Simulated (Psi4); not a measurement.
# C3H3N (E-propargylimine) at TPSS/aug-cc-pVDZ (density fitting with cc-pvdz-jkfit, sweep point 2)

What is the vertical ionisation energy of C3H3N (E-propargylimine) at TPSS/aug-cc-pVDZ (density fitting with cc-pvdz-jkfit, sweep point 2)? 

The calculation is run with Psi4 1.11.

3 further runs of the same task are left out: 3 that didn't finish.

### 1 The structure to begin with

C3H3N: 7 atoms, total charge 0, spin state singlet. As SMILES, `[H]/N=C/C#C`. Geometry: relaxed at PBE0-D4/def2-TZVP.

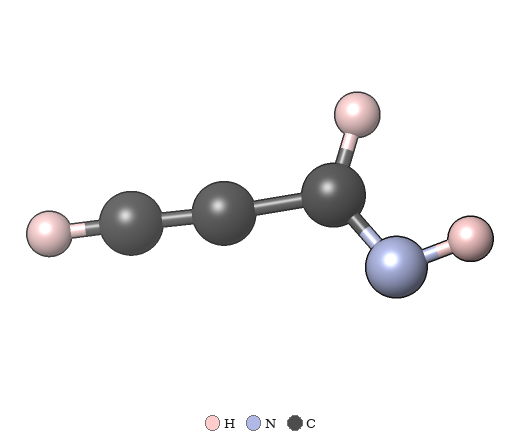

Viewed from a chosen angle; hydrogen pink, nitrogen light blue, carbon dark grey.

### 2 The energy at TPSS/aug-cc-pVDZ (density fitting with cc-pvdz-jkfit, sweep point 2)

job.dat

```
memory 1.6 GB

molecule geom {
  0 1
  H      1.59060138    -3.80776035     2.27403973
  N      0.19445282    -2.89029831     1.31490923
  C      0.93845689    -0.70112619     0.68088722
  C     -0.64946107     0.99785098    -0.69031695
  C     -1.88275304     2.51745535    -1.84095229
  H      2.81803519     0.04856596     1.12342328
  H     -3.00935106     3.83535035    -2.86200911
  units bohr
  symmetry c1
}

set basis aug-cc-pVDZ
set puream true
set scf_type df
set dft_radial_points 99
set dft_spherical_points 590
set df_basis_scf cc-pvdz-jkfit

E = energy("tpss")
```

Run with:

```
$ psi4 -n 1 job.dat job.out
```

job.out, shortened:

```text
[...]
  Running in c1 symmetry.
[...]
  Nuclear repulsion =   90.453680149205283
[...]
  Multiplicity = 1
[...]
  Nalpha       = 14
  Nbeta        = 14
[...]
    Number of basis functions: 119
[...]
   @DF-RKS iter   1:  -170.42992812225600   -3.33297e-01   6.96663e-03 DIIS/ADIIS
[...]
   @DF-RKS iter  10:  -170.82658107664750   -6.24342e-08   1.95025e-07 DIIS
[...]
    Orbital Energies [Eh]
    ---------------------
    Doubly Occupied:
       1A    -14.123717     2A    -10.073373     3A    -10.019465
       4A    -10.016058     5A     -0.866075     6A     -0.722303
       7A     -0.618886     8A     -0.499890     9A     -0.481516
      10A     -0.425341    11A     -0.342902    12A     -0.268479
      13A     -0.258172    14A     -0.246828
[...]
  @DF-RKS Final Energy:  -170.82658107664750
   => Energetics <=
    Nuclear Repulsion Energy =             90.4536801492052831
    One-Electron Energy =                -407.9908807330222089
    Two-Electron Energy =                 170.9589450427960458
    DFT Exchange-Correlation Energy =     -24.2483255356266447
    Empirical Dispersion Energy =           0.0000000000000000
    VV10 Nonlocal Energy =                  0.0000000000000000
    Total Energy =                       -170.8265810766474999
[...]
 Multipole Moments:
 ------------------------------------------------------------------------------------
     Multipole            Electronic (a.u.)      Nuclear  (a.u.)        Total (a.u.)
 ------------------------------------------------------------------------------------
 L = 1.  Multiply by 2.5417464519 to convert [e a0] to [Debye]
 Dipole X            :         -0.5603096            1.1142031            0.5538936
 Dipole Y            :          0.2744087            0.2280022            0.5024109
 Dipole Z            :         -0.3447753            0.3547933            0.0100179
 Magnitude           :                                                    0.7478738
[...]
```

Run time: 57 s. Hardware: 1 thread of Intel Xeon at 2.70GHz, shared host; peak memory 1.3 GiB.

### 3 The doublet cation, same level

input.dat

```
memory 1600 mb

molecule geom {
  1 2
  H      1.59060138    -3.80776035     2.27403973
  N      0.19445282    -2.89029831     1.31490923
  C      0.93845689    -0.70112619     0.68088722
  C     -0.64946107     0.99785098    -0.69031695
  C     -1.88275304     2.51745535    -1.84095229
  H      2.81803519     0.04856596     1.12342328
  H     -3.00935106     3.83535035    -2.86200911
  units au
  symmetry c1
}

set {
  basis aug-cc-pVDZ
  reference uks
  puream true
  scf_type df
  dft_radial_points 99
  dft_spherical_points 590
  df_basis_scf cc-pvdz-jkfit
  maxiter 100
}

result, w = energy('tpss', return_wfn=True)
```

Run with:

```
$ psi4 -n 1 input.dat output.dat
```

output.dat, shortened:

```text
[...]
  Running in c1 symmetry.
[...]
  Nuclear repulsion =   90.453680149205283
[...]
  Multiplicity = 2
[...]
  Nalpha       = 14
  Nbeta        = 13
[...]
    Number of basis functions: 119
[...]
   @DF-UKS iter   1:  -170.20375369047417   -1.07122e-01   5.27272e-03 ADIIS/DIIS
[...]
   @DF-UKS iter  15:  -170.45577113342645   -8.88988e-09   5.50745e-07 DIIS
[...]
   @S^2 Observed:                7.556187954E-01
[...]
    Orbital Energies [Eh]
    ---------------------
    Alpha Occupied:
       1A    -14.433638     2A    -10.346690     3A    -10.284121
       4A    -10.275919     5A     -1.150554     6A     -0.984070
       7A     -0.883383     8A     -0.759224     9A     -0.737241
      10A     -0.694148    11A     -0.603738    12A     -0.561947
      13A     -0.525203    14A     -0.510889
    Alpha Virtual:
      15A     -0.342395    16A     -0.251640    17A     -0.176767
      18A     -0.174189    19A     -0.145092    20A     -0.131082
      21A     -0.118793    22A     -0.103972    23A     -0.083588
      24A     -0.073853    25A     -0.063796    26A     -0.059825
[...]
  @DF-UKS Final Energy:  -170.45577113342645
   => Energetics <=
    Nuclear Repulsion Energy =             90.4536801492052831
    One-Electron Energy =                -400.5765886406117033
    Two-Electron Energy =                 163.5875824780148662
    DFT Exchange-Correlation Energy =     -23.9204451200349020
    Empirical Dispersion Energy =           0.0000000000000000
    VV10 Nonlocal Energy =                  0.0000000000000000
    Total Energy =                       -170.4557711334264525
[...]
 Multipole Moments:
 ------------------------------------------------------------------------------------
     Multipole            Electronic (a.u.)      Nuclear  (a.u.)        Total (a.u.)
 ------------------------------------------------------------------------------------
 L = 1.  Multiply by 2.5417464519 to convert [e a0] to [Debye]
 Dipole X            :         -0.5246472            1.1142031            0.5895559
 Dipole Y            :          0.0206860            0.2280022            0.2486882
 Dipole Z            :         -0.2218356            0.3547933            0.1329576
 Magnitude           :                                                    0.6535287
[...]
```

Wall time 2.2 min (1 thread of Intel Xeon at 2.70GHz, shared host); peak memory 1.3 GiB.

### 4 What came out

Level: TPSS/aug-cc-pVDZ (density fitting with cc-pvdz-jkfit, sweep point 2).

| quantity | value |
| --- | --- |
| singlet C3H3N: total energy | -170.82658 Eh |
| singlet C3H3N: dipole moment | 1.90 D |
| singlet C3H3N: HOMO energy | -6.72 eV |
| singlet C3H3N: LUMO energy | -2.37 eV |
| singlet C3H3N: HOMO–LUMO gap | 4.34 eV |
| doublet cation: total energy | -170.45577 Eh |
| doublet cation: HOMO energy (highest over α and β) | -13.71 eV |
| doublet cation: LUMO energy (lowest over α and β) | -13.38 eV |
| doublet cation: ⟨S²⟩ | 0.756 |
| vertical ionisation energy (to the doublet cation) | 10.090 eV |

What this shows: Removing an electron at fixed nuclei costs 10.09 eV (233 kcal/mol). The negative HOMO energy of the first species, 6.72 eV, lies 3.37 eV below that difference.
